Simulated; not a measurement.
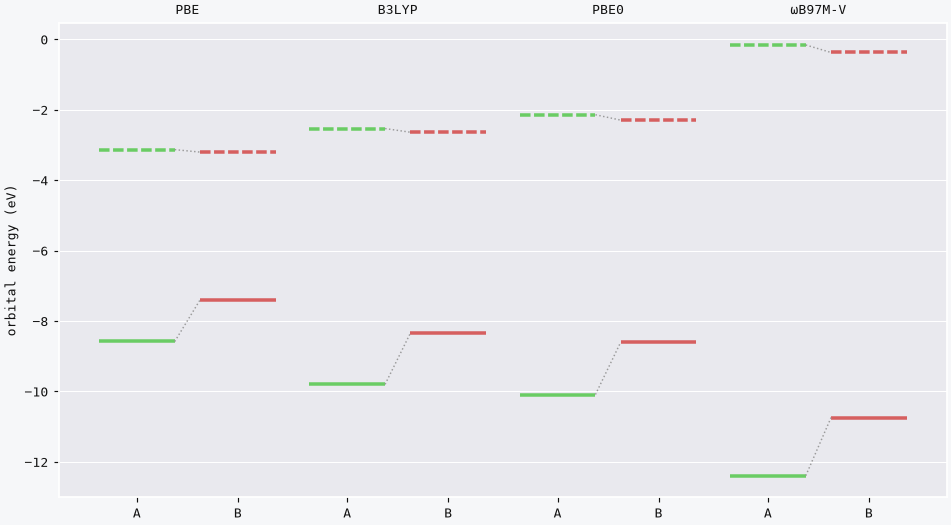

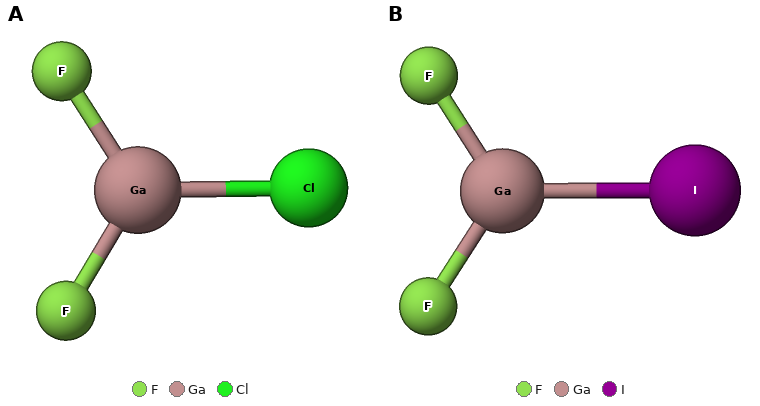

One change: A, GaClF₂ (SMILES [F][Ga]([F])[Cl]), becomes B, GaIF₂ (SMILES [F][Ga]([F])[I]). Cl on Ga is replaced by I. HOMO (solid) and LUMO (dashed) computed in def2-TZVPP at PBE0-D4/def2-TZVP geometries, both minima by their frequencies, gas phase.

Q: What does the change do to HOMO and LUMO?

A: PBE: the HOMO rises by 1.18 eV, the LUMO falls by 0.07 eV, and the separation goes from 5.45 to 4.20 eV. B3LYP: the HOMO rises by 1.45 eV, the LUMO falls by 0.10 eV, and the separation goes from 7.27 to 5.71 eV. PBE0: the HOMO rises by 1.49 eV, the LUMO falls by 0.15 eV, and the separation goes from 7.95 to 6.31 eV. ωB97M-V: the HOMO rises by 1.65 eV, the LUMO falls by 0.21 eV, and the separation goes from 12.23 to 10.37 eV.

Q: Do the functionals agree on the effect?

A: They agree on the direction for both levels; the HOMO shift lies between 1.18 and 1.65 eV and the LUMO shift between −0.21 and −0.07 eV, while the separations themselves differ by up to 6.8 eV between functionals.

Known limits of this run: core potentials past krypton; spin-orbit coupling is left out, and with I it can shift these values.
